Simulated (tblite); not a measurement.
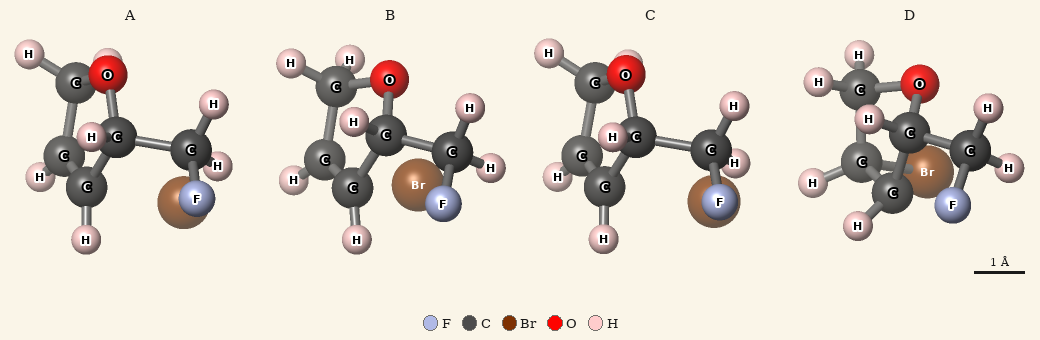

4 geometries from one relaxation of C5H7BrFO (multiplicity 2), in shuffled order. A ball-and-stick model, seen from a free direction.

All numbers below come from GFN2-xTB geometry optimisation, gas phase in tblite 0.8.0. 

Q: Put them in the order of the run, from the start to the converged end.

A: D, B, A, C. They are steps 0, 14, 41, 92, at +1.478 eV, +0.306 eV, +0.037 eV relative to the last. The atom that moves furthest after the best rigid fit is the Br atom (1.13 Å). Largest moves by element: Br 1.13 Å, O 0.95 Å, H 0.87 Å, C 0.61 Å, F 0.59 Å. Among the contacts that change: Br–C 1.944 → 3.190 Å, Br–C 2.783 → 3.753 Å, Br–C 2.765 → 3.423 Å, C–C 1.508 → 1.330 Å. Bonds break, among them: Br–C (1.94 → 3.19 Å). Among the angles between lasting bonds that change: C–C–H 113.5° → 128.7°, C–C–H 114.1° → 128.1°, C–C–H 109.5° → 122.0°. After 92 geometry steps the energy has fallen by 1.478 eV.

Time and hardware: the GFN2-xTB geometry optimisation behind this (15 atoms in its input) took 0.65 s on one thread of Arm Neoverse V2, with a peak memory of 0.18 GiB. The host was shared, so the time is rough.
